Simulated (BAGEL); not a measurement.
**C3H3BCl+ (SMILES ClB[c+]1cc1): HF/STO-3G (density fitting with qzvpp-jkfit)**

What is the vertical singlet–triplet gap of C3H3BCl+ at HF/STO-3G (density fitting with qzvpp-jkfit)? 

The results are computed with BAGEL 1.2.2.

5 further runs of the same task are left out: 4 that didn't finish, 1 set aside as unsound or not needed. Runs told in other sessions of the task aren't counted.

### Step 1. The molecule

C3H3BCl+: 8 atoms, total charge +1, spin state singlet. SMILES: `ClB[c+]1cc1`. Geometry: relaxed at GFN2-xTB. This is one conformer, not always the lowest.

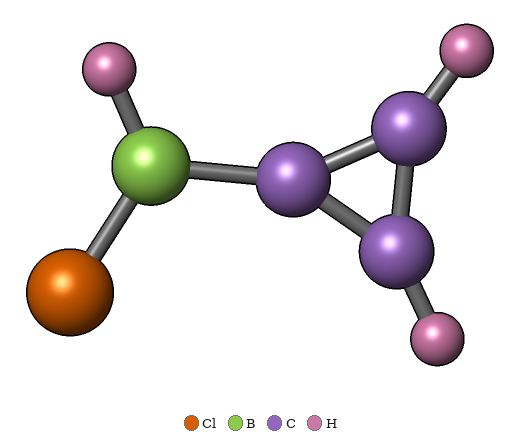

Viewed from a chosen angle; chlorine orange, boron green, carbon purple, hydrogen pink.

### Step 2. A single-point energy at HF/STO-3G (density fitting with qzvpp-jkfit)

input.json reads:

```json
{ "bagel": [

{
  "title": "molecule",
  "basis": "sto-3g",
  "df_basis": "qzvpp-jkfit",
  "angstrom": "true",
  "geometry": [
    { "atom": "Cl", "xyz": [   -1.936050,    1.864430,    0.377740 ] },
    { "atom": "B", "xyz": [   -0.501240,    1.196030,    0.874160 ] },
    { "atom": "C", "xyz": [    0.050110,   -0.011530,    0.028460 ] },
    { "atom": "C", "xyz": [    1.019050,   -0.983260,   -0.212220 ] },
    { "atom": "C", "xyz": [   -0.070740,   -0.904640,   -1.034250 ] },
    { "atom": "H", "xyz": [    0.111140,    1.565070,    1.799330 ] },
    { "atom": "H", "xyz": [    1.942990,   -1.456520,    0.047050 ] },
    { "atom": "H", "xyz": [   -0.615260,   -1.269580,   -1.880260 ] }
  ]
},
{
  "title": "hf",
  "charge": 1
},
{
  "title": "print",
  "file": "orbitals.molden",
  "orbitals": "true"
}

]}
```

Run with:

```
$ BAGEL_NUM_THREADS=1 BAGEL input.json > input.out
```

What it wrote:

```text
* using 1 threads per process

  ===============================================================
  ===============================================================

  *** Geometry ***

  { "atom" : "Cl", "xyz" : [     -3.658604,      3.523262,      0.713825 ] },
  { "atom" : "B", "xyz" : [     -0.947206,      2.260169,      1.651923 ] },
  { "atom" : "C", "xyz" : [      0.094694,     -0.021789,      0.053782 ] },
  { "atom" : "C", "xyz" : [      1.925725,     -1.858092,     -0.401038 ] },
  { "atom" : "C", "xyz" : [     -0.133679,     -1.709522,     -1.954449 ] },
  { "atom" : "H", "xyz" : [      0.210024,      2.957554,      3.400241 ] },
  { "atom" : "H", "xyz" : [      3.671719,     -2.752424,      0.088912 ] },
  { "atom" : "H", "xyz" : [     -1.162673,     -2.399158,     -3.553176 ] },

  Number of auxiliary basis functions:      482

  Since a DF basis is specified, we compute 2- and 3-index integrals:
    o Being stored without compression. Storage requirement is 0.004 GB

  Number of basis functions:       32
  Number of electrons      :       43

    * METHOD: MOLECULE                             0.28

  *** RHF ***

  === Nuclear Repulsion ===
   163.1203837110

      * DIIS with orbital gradients will be used.

  === RHF iteration (sto-3g) ===
      0       -592.52532248          0.01396997           0.03
      1       -592.62083298          0.00339259           0.03
      2       -592.62545077          0.00120766           0.03
      3       -592.62598432          0.00032898           0.03
      4       -592.62602064          0.00004147           0.03
      5       -592.62602155          0.00001694           0.03
      6       -592.62602174          0.00000443           0.03
      7       -592.62602176          0.00000152           0.03
      8       -592.62602176          0.00000044           0.03
      9       -592.62602176          0.00000007           0.03
     10       -592.62602176          0.00000003           0.03
     11       -592.62602176          0.00000001           0.03
    * SCF iteration converged.

    * Permanent dipole moment:
           (   -1.908376,     2.105808,     0.664091) a.u.

    * METHOD: HF                                   0.47

    * METHOD: PRINT                                0.00

  ===============================================================
```

It took 0.93 s on 1 thread of Arm Neoverse N1, shared host; peak memory 0.084 GiB.

### Step 3. The triplet at the same level

calc.json reads:

```json
{ "bagel": [

{
  "title": "molecule",
  "basis": "sto-3g",
  "df_basis": "qzvpp-jkfit",
  "angstrom": true,
  "geometry": [
    { "atom": "Cl", "xyz": [      -1.936050,       1.864430,       0.377740 ] },
    { "atom": "B", "xyz": [      -0.501240,       1.196030,       0.874160 ] },
    { "atom": "C", "xyz": [       0.050110,      -0.011530,       0.028460 ] },
    { "atom": "C", "xyz": [       1.019050,      -0.983260,      -0.212220 ] },
    { "atom": "C", "xyz": [      -0.070740,      -0.904640,      -1.034250 ] },
    { "atom": "H", "xyz": [       0.111140,       1.565070,       1.799330 ] },
    { "atom": "H", "xyz": [       1.942990,      -1.456520,       0.047050 ] },
    { "atom": "H", "xyz": [      -0.615260,      -1.269580,      -1.880260 ] }
  ]
},

{
  "title": "uhf",
  "charge": 1,
  "nopen": 2
},

{
  "title": "print",
  "file": "orbitals.molden",
  "orbitals": true
}

]}
```

Run with:

```
$ BAGEL_NUM_THREADS=1 BAGEL calc.json > calc.out
```

What it wrote:

```text
* using 1 threads per process

  ===============================================================
  ===============================================================

  *** Geometry ***

  { "atom" : "Cl", "xyz" : [     -3.658604,      3.523262,      0.713825 ] },
  { "atom" : "B", "xyz" : [     -0.947206,      2.260169,      1.651923 ] },
  { "atom" : "C", "xyz" : [      0.094694,     -0.021789,      0.053782 ] },
  { "atom" : "C", "xyz" : [      1.925725,     -1.858092,     -0.401038 ] },
  { "atom" : "C", "xyz" : [     -0.133679,     -1.709522,     -1.954449 ] },
  { "atom" : "H", "xyz" : [      0.210024,      2.957554,      3.400241 ] },
  { "atom" : "H", "xyz" : [      3.671719,     -2.752424,      0.088912 ] },
  { "atom" : "H", "xyz" : [     -1.162673,     -2.399158,     -3.553176 ] },

  Number of auxiliary basis functions:      482

  Since a DF basis is specified, we compute 2- and 3-index integrals:
    o Being stored without compression. Storage requirement is 0.004 GB

  Number of basis functions:       32
  Number of electrons      :       43

    * METHOD: MOLECULE                             0.28

  *** Open-shell HF ***

  === Nuclear Repulsion ===
   163.1203837110

      * DIIS with orbital gradients will be used.

  === UHF iteration (sto-3g) ===
      0       -592.27765670          0.02795026           0.06
      1       -592.40095288          0.01064156           0.06
      2       -592.42011002          0.00402439           0.06
      3       -592.42801131          0.00347301           0.06
      4       -592.43632164          0.00290696           0.06
      5       -592.44095841          0.00266679           0.06
      6       -592.44957571          0.00193243           0.06
      7       -592.45487274          0.00088171           0.06
      8       -592.45482853          0.00097211           0.06
      9       -592.45569099          0.00035522           0.06
     10       -592.45574523          0.00026648           0.06
     11       -592.45581207          0.00009694           0.06
     12       -592.45582193          0.00006022           0.06
     13       -592.45582630          0.00003049           0.06
     14       -592.45582753          0.00001760           0.06
     15       -592.45582799          0.00001124           0.06
     16       -592.45582839          0.00000702           0.06
     17       -592.45582857          0.00000499           0.06
     18       -592.45582869          0.00000402           0.06
     19       -592.45582877          0.00000333           0.06
     20       -592.45582887          0.00000231           0.06
     21       -592.45582891          0.00000189           0.06
     22       -592.45582895          0.00000119           0.06
     23       -592.45582896          0.00000094           0.06
     24       -592.45582897          0.00000057           0.06
     25       -592.45582897          0.00000034           0.06
     26       -592.45582897          0.00000023           0.06
     27       -592.45582897          0.00000016           0.06
     28       -592.45582897          0.00000013           0.06
     29       -592.45582897          0.00000007           0.06
     30       -592.45582897          0.00000004           0.06
     31       -592.45582897          0.00000002           0.06
     32       -592.45582897          0.00000001           0.06
     33       -592.45582897          0.00000001           0.06
    * SCF iteration converged.

    * S^2 (UHF) is 2.0038

    * Permanent dipole moment:
           (   -0.299127,     0.624400,     0.424128) a.u.

    * METHOD: UHF                                  2.09

    * METHOD: PRINT                                0.00

  ===============================================================
```

It took 2.5 s on 1 thread of Arm Neoverse N1, shared host; peak memory 0.084 GiB.

### Step 4. Outcome

Level: HF/STO-3G (density fitting with qzvpp-jkfit).

| quantity | value |
| --- | --- |
| singlet: total energy | -592.62602 Eh |
| singlet: HOMO energy | -16.12 eV |
| singlet: LUMO energy | -3.08 eV |
| singlet: HOMO–LUMO gap | 13.04 eV |
| triplet: total energy | -592.45583 Eh |
| triplet: ⟨S²⟩ | 2.004 |
| vertical energy of the triplet above the singlet | 4.631 eV |

At this shape the triplet lies 4.63 eV (447 kJ/mol) above the singlet. In a minimal basis such a difference can be off by several eV, whatever the method.
